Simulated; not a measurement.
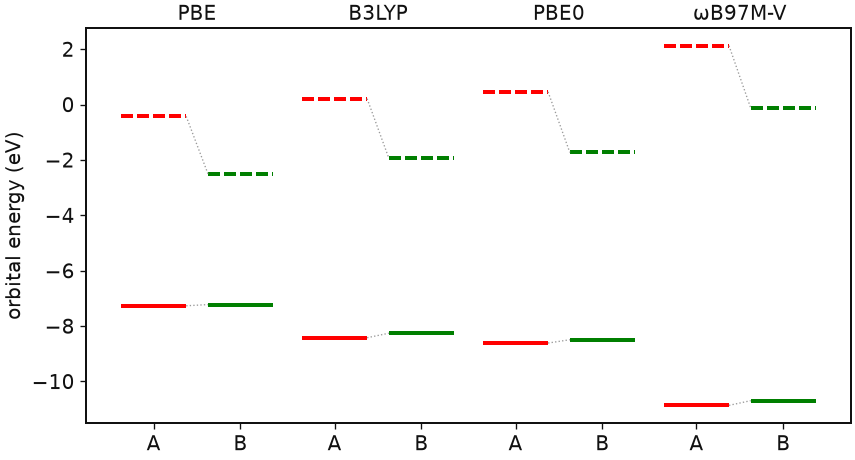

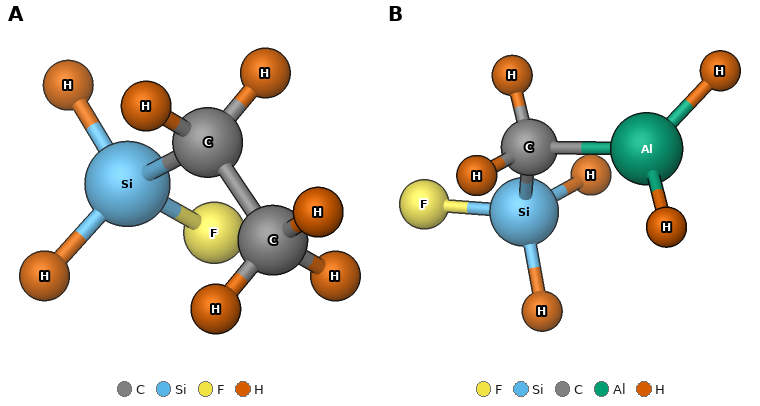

One change: A, C₂H₇FSi (SMILES CC[SiH2]F), becomes B, CH₆AlFSi (SMILES F[SiH2][CH2][AlH2]). CH₃ on C is replaced by AlH₂. HOMO (solid) and LUMO (dashed) computed in def2-TZVPP at PBE0-D4/def2-TZVP geometries, both minima by their frequencies, gas phase. Empty levels above zero depend strongly on the basis.

**What does the change do to HOMO and LUMO?**

PBE: the HOMO rises by 0.04 eV, the LUMO falls by 2.07 eV, and the separation goes from 6.84 to 4.72 eV. B3LYP: the HOMO rises by 0.16 eV, the LUMO falls by 2.15 eV, and the separation goes from 8.63 to 6.32 eV. PBE0: the HOMO rises by 0.12 eV, the LUMO falls by 2.19 eV, and the separation goes from 9.07 to 6.77 eV. ωB97M-V: the HOMO rises by 0.17 eV, the LUMO falls by 2.25 eV, and the separation goes from 12.99 to 10.57 eV.

**Do the functionals agree on the effect?**

They agree on the direction for both levels; the HOMO shift lies between 0.04 and 0.17 eV and the LUMO shift between −2.25 and −2.07 eV, while the separations themselves differ by up to 6.1 eV between functionals.

Note: one conformer of each flexible molecule.
